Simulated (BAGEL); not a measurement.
# TiCl2O (SMILES [O]=[Ti]([Cl])[Cl]) at PBE0/def2-SVPD (density fitting with qzvpp-jkfit)

What is the energy change on altering one bond length of TiCl2O at PBE0/def2-SVPD (density fitting with qzvpp-jkfit)? 

The results are computed with BAGEL 1.2.2.

7 further runs of the same task are left out: 5 that didn't finish, 2 set aside as unsound or not needed.

## Step 1: The molecule

TiCl2O has 4 atoms, charge 0, and is taken as a singlet. As SMILES, `[O]=[Ti]([Cl])[Cl]`. Geometry: a GFN2-xTB relaxation, a rough one for these elements and not checked as a minimum.

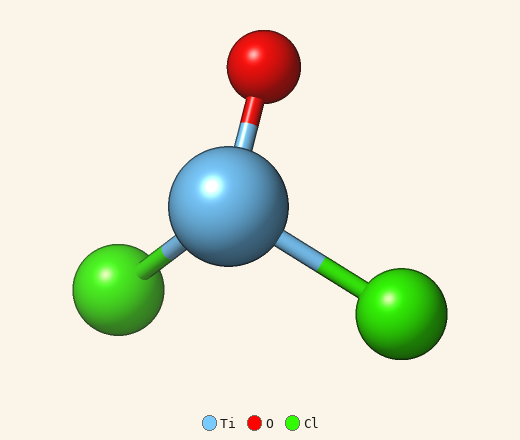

The structure, seen from a chosen angle (titanium blue, oxygen red, chlorine green).

## Step 2: A single-point energy at PBE0/def2-SVPD (density fitting with qzvpp-jkfit)

input.json

```json
{ "bagel" : [

{
  "title" : "molecule",
  "basis" : "def2-svpd.json",
  "df_basis" : "qzvpp-jkfit",
  "angstrom" : true,
  "geometry" : [
    { "atom" : "Ti", "xyz" : [    0.140340,   -0.004470,    0.578720 ] },
    { "atom" : "O", "xyz" : [    1.608710,   -0.021050,   -0.027370 ] },
    { "atom" : "Cl", "xyz" : [   -0.851130,    1.699370,   -0.270280 ] },
    { "atom" : "Cl", "xyz" : [   -0.897930,   -1.673840,   -0.281080 ] }
  ]
},
{ "title" : "ks", "xc_func" : "pbe0" },
{ "title" : "print", "file" : "orbitals.molden", "orbitals" : true }

]}
```

The basis set def2-SVPD is read from a file made from the Basis Set Exchange's data (not shown).

On the command line:

```console
$ BAGEL_NUM_THREADS=1 BAGEL input.json > input.out
```

Output:

```text
* using 1 threads per process

  ===============================================================
  ===============================================================

  *** Geometry ***

  { "atom" : "Ti", "xyz" : [      0.265204,     -0.008447,      1.093622 ] },
  { "atom" : "O", "xyz" : [      3.040021,     -0.039779,     -0.051722 ] },
  { "atom" : "Cl", "xyz" : [     -1.608403,      3.211344,     -0.510755 ] },
  { "atom" : "Cl", "xyz" : [     -1.696842,     -3.163099,     -0.531164 ] },

  Number of auxiliary basis functions:      597

  Since a DF basis is specified, we compute 2- and 3-index integrals:
    o Being stored without compression. Storage requirement is 0.059 GB

  Number of basis functions:      111
  Number of electrons      :       64

    * METHOD: MOLECULE                             1.13

  *** Kohn-Sham DFT ***

    * Removing 7126 points whose weight is below 1.00e-10
    * Grid points: 52498

  === Nuclear Repulsion ===
   336.1848842054

       - DIIS with orbital gradients will be used.

  === KS iteration (pbe0 / def2-svpd.json) ===
      0      -1801.99054142          0.10516478           1.02
      1      -1769.60840049          0.13894698           0.77
      2      -1782.79856567          0.16359468           0.71
      3      -1829.22720661          0.11072630           0.91
      4      -1840.31694733          0.07266669           1.03
      5      -1838.69285232          0.07658868           0.86
      6      -1843.06144240          0.04540044           0.85
      7      -1842.65021484          0.04024992           0.75
      8      -1843.87614474          0.02506573           0.85
      9      -1844.15238784          0.01165879           0.71
     10      -1844.21900981          0.00531346           0.98
     11      -1844.23786576          0.00085114           0.84
     12      -1844.23819822          0.00047617           0.83
     13      -1844.23832929          0.00015643           0.69
     14      -1844.23834749          0.00002009           0.80
     15      -1844.23834788          0.00000407           0.86
     16      -1844.23834790          0.00000165           0.88
     17      -1844.23834791          0.00000058           0.79
     18      -1844.23834791          0.00000041           0.78
     19      -1844.23834791          0.00000031           0.86
     20      -1844.23834791          0.00000021           0.80
     21      -1844.23834791          0.00000004           0.71
     22      -1844.23834791          0.00000001           0.75
     23      -1844.23834791          0.00000000           0.66
    * SCF iteration converged.

    * Permanent dipole moment:
           (    0.153537,     0.006230,    -1.749020) a.u.

    * METHOD: KS                                  20.49

    * METHOD: PRINT                                0.02

  ===============================================================
```

Wall time 22 s (1 thread of Intel Xeon at 2.50GHz (Skylake/Cascade Lake), shared host); peak memory 0.36 GiB.

## Step 3: The distorted shape, same level

calc.json

```json
{ "bagel" : [

{
  "title" : "molecule",
  "basis" : "def2-svpd.json",
  "df_basis" : "qzvpp-jkfit",
  "angstrom" : true,
  "geometry" : [
    { "atom" : "Ti", "xyz" : [    0.437793,   -0.515642,    0.833430 ] },
    { "atom" : "O", "xyz" : [    1.906163,   -0.532222,    0.227340 ] },
    { "atom" : "Cl", "xyz" : [   -0.851130,    1.699370,   -0.270280 ] },
    { "atom" : "Cl", "xyz" : [   -0.600477,   -2.185012,   -0.026370 ] }
  ]
},
{
  "title" : "ks",
  "xc_func" : "pbe0"
},
{
  "title" : "print",
  "file" : "orbitals.molden",
  "orbitals" : true
}

]}
```

The basis set def2-SVPD is read from a file made from the Basis Set Exchange's data (not shown).

On the command line:

```console
$ BAGEL_NUM_THREADS=1 BAGEL calc.json > calc.out
```

Output:

```text
* using 1 threads per process

  ===============================================================
  ===============================================================

  *** Geometry ***

  { "atom" : "Ti", "xyz" : [      0.827309,     -0.974422,      1.574954 ] },
  { "atom" : "O", "xyz" : [      3.602126,     -1.005754,      0.429610 ] },
  { "atom" : "Cl", "xyz" : [     -1.608403,      3.211344,     -0.510755 ] },
  { "atom" : "Cl", "xyz" : [     -1.134737,     -4.129074,     -0.049832 ] },

  Number of auxiliary basis functions:      597

  Since a DF basis is specified, we compute 2- and 3-index integrals:
    o Being stored without compression. Storage requirement is 0.059 GB

  Number of basis functions:      111
  Number of electrons      :       64

    * METHOD: MOLECULE                             1.16

  *** Kohn-Sham DFT ***

    * Removing 6577 points whose weight is below 1.00e-10
    * Grid points: 53047

  === Nuclear Repulsion ===
   304.9800538251

       - DIIS with orbital gradients will be used.

  === KS iteration (pbe0 / def2-svpd.json) ===
      0      -1799.12813632          0.10998754           0.67
      1      -1724.24649869          0.14592632           0.81
      2      -1611.89125376          0.15559957           0.79
      3      -1838.94407639          0.05406429           0.69
      4      -1835.93928758          0.09118771           0.65
      5      -1843.45922604          0.02569677           0.66
      6      -1843.91611201          0.01365952           0.78
      7      -1844.13313082          0.00774349           0.78
      8      -1843.79856121          0.02243189           0.67
      9      -1844.18431850          0.00387008           0.82
     10      -1844.19756343          0.00079618           0.80
     11      -1844.19819668          0.00010862           0.64
     12      -1844.19819989          0.00013295           0.75
     13      -1844.19821069          0.00005068           0.79
     14      -1844.19821250          0.00001190           0.83
     15      -1844.19821271          0.00000489           0.97
     16      -1844.19821275          0.00000237           0.65
     17      -1844.19821275          0.00000272           0.65
     18      -1844.19821276          0.00000080           0.75
     19      -1844.19821276          0.00000124           0.67
     20      -1844.19821276          0.00000039           0.81
     21      -1844.19821276          0.00000014           0.80
     22      -1844.19821276          0.00000005           0.74
     23      -1844.19821276          0.00000006           0.79
     24      -1844.19821276          0.00000002           0.92
     25      -1844.19821276          0.00000003           0.87
     26      -1844.19821276          0.00000001           0.72
    * SCF iteration converged.

    * Permanent dipole moment:
           (   -0.441835,     1.160566,    -2.119131) a.u.

    * METHOD: KS                                  21.23

    * METHOD: PRINT                                0.02

  ===============================================================
```

Run time: 23 s. Hardware: 1 thread of Intel Xeon at 2.50GHz (Skylake/Cascade Lake), shared host; peak memory 0.36 GiB.

## Step 4: What came out

At PBE0/def2-SVPD (density fitting with qzvpp-jkfit):

| quantity | value |
| --- | --- |
| first shape: total energy | -1844.23835 Eh |
| first shape: dipole moment | 4.46 D |
| first shape: HOMO energy | -8.96 eV |
| first shape: LUMO energy | -3.51 eV |
| first shape: HOMO–LUMO gap | 5.45 eV |
| distorted shape: total energy | -1844.19821 Eh |
| distorted shape: dipole moment | 6.24 D |
| distorted shape: HOMO energy | -7.98 eV |
| distorted shape: LUMO energy | -4.47 eV |
| distorted shape: HOMO–LUMO gap | 3.51 eV |
| energy change with the Ti1–Cl3 bond stretched from 2.146 to 2.790 Å | 1.092 eV |

**Reading.** With the Ti1–Cl3 bond stretched from 2.146 to 2.790 Å the energy rises by 1.09 eV (105 kJ/mol). The first shape isn't relaxed at this level, so the change isn't measured from a minimum.
